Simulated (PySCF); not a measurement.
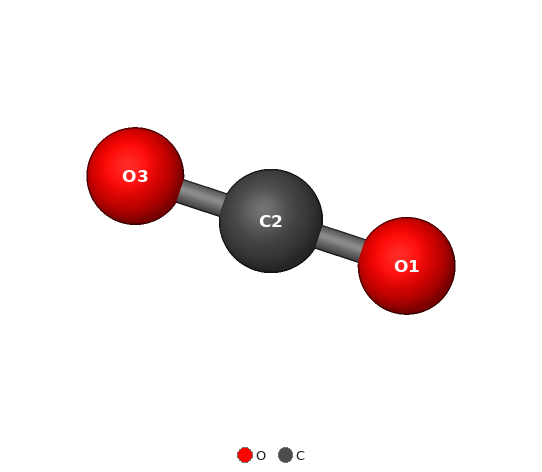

The computed structure is the end point of a GFN2-xTB optimisation. No frequency run is at hand to confirm it as a minimum. Method: B3LYP/pcJ-1 indirect spin-spin coupling, non-relativistic, gas phase (PySCF 2.14.0). Isotopes: 13C, 17O.

Give the spin–spin coupling constants of these pairs, with the number of bonds between them: O1/C2, C2/O3, O1/O3.

```tsv
pair	bonds apart	J (Hz)
O1, C2	1	11.1
C2, O3	1	11.1
O1, O3	2	3.5
```

The B3LYP/pcJ-1 indirect spin-spin coupling run behind this (3 atoms in its input) took 1.8 s of wall time on one thread (processor not recorded).
